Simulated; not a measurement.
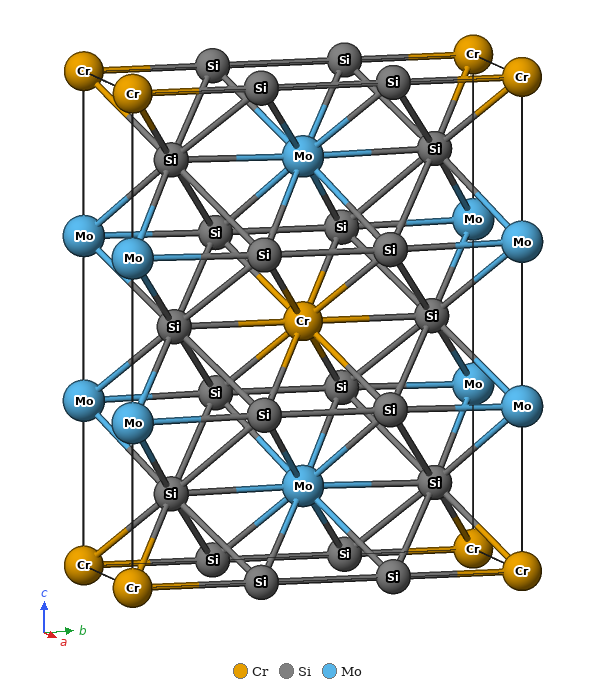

Crystal structure, ball-and-stick style, seen slightly off an axis. The lines enclose the conventional unit cell; boundary atoms appear with their images. Cell: a = 3.18 Å, b = 7.77 Å, c = 9.52 Å, α = 90.00°, β = 90.00°, γ = 90.00°.

Origin of the cell: a structure type filled with these elements by a generator (whether the compound takes this form wasn't checked). Earlier steps of the study, as a rule a relaxation of our own, may have changed the cell and positions, so they can lie some per cent off the listed ones. The program was used for an electronic-structure calculation on it.

What can be read from this drawing?

Answer. It has the composition CrSi$_{6}$Mo$_{2}$. It takes space group Immm (No. 71) on a body-centred orthorhombic lattice. The cell comprises 2 formula units: 2 Cr, 12 Si, 4 Mo. Coordination numbers (contacts within bonding distance): Cr 10, Si 10 and Mo 10. Not all metal-metal contacts are counted.

Calculation details: DFT r2SCAN, scalar-relativistic, plane waves, PAW; cutoff 500 eV, k-points about 0.18 Å⁻¹ apart, Gaussian smearing of 0.1 eV, no spin polarisation (a spin-restricted run, not always the ground state).

Is the electronic structure metallic or gapped?

Answer. A metal: bands cross the Fermi level.

Predict the Bader charges.

Answer. Cr +0.46 e; Si -0.13 e; Mo +0.15 e.

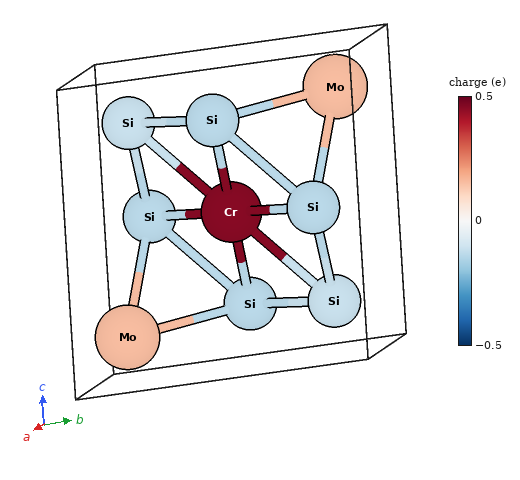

The atoms coloured by those charges. The run's cell of 9 atoms is drawn in a reduced setting, so axes and origin can differ from the first picture.

Is the structure relaxed at this level of theory?

Answer. No. The largest force is 0.11 eV/Å, on Si. The pressure is -4.1 GPa, so the cell would contract.

The r2SCAN single point behind this (9 atoms in its input) took 72 s of wall time on 4 threads of AMD EPYC 9R45 (Zen 5), with a peak memory of 3 GiB. Command: `dft run input.yaml --threads 4 --pin off --max-ram 8192MiB --backend cpu --events-out ev --progress --plain --runs-dir out`. The host was shared with other jobs. The program was a development build.
